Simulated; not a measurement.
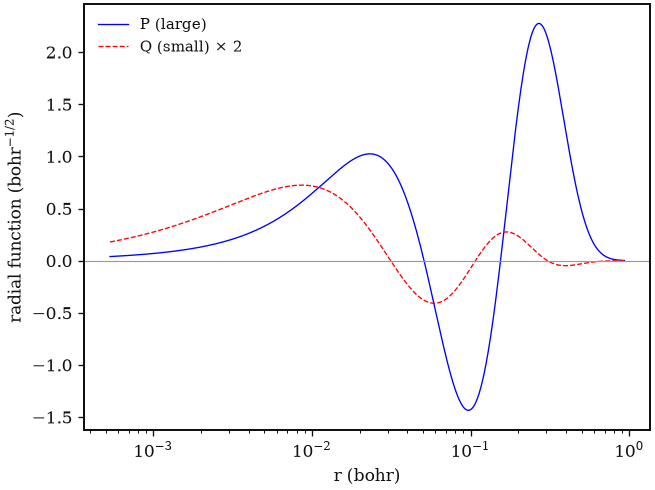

Pu⁶³⁺ (Z = 94, 31 electrons) in the configuration [Ar] 3d10 4s2 4p1 (4p1/2: 1). Computed with the in-house radial solver: Dirac Kohn-Sham, PBE, spin-unpolarised, spherical densities, finite nucleus.

The plot shows the large and small radial components of one occupied spinor.

**Which spinor (n, l, j) is it?**

It is 4p1/2. The spinor has κ = 1: the large component has l = 1 and 2 radial nodes (r = 0.0509 and 0.154 bohr), the small one has l = 0. The small component carries 0.52 % of the norm; ⟨r⟩ = 0.271 bohr and the eigenvalue is −4557 eV. The nodes of P give n − l − 1 and its extent picks the shell; Q has as many nodes as P for κ < 0 and one more for κ > 0.

Timing: the run behind this needed 0.12 s of wall time on one thread (processor not recorded).
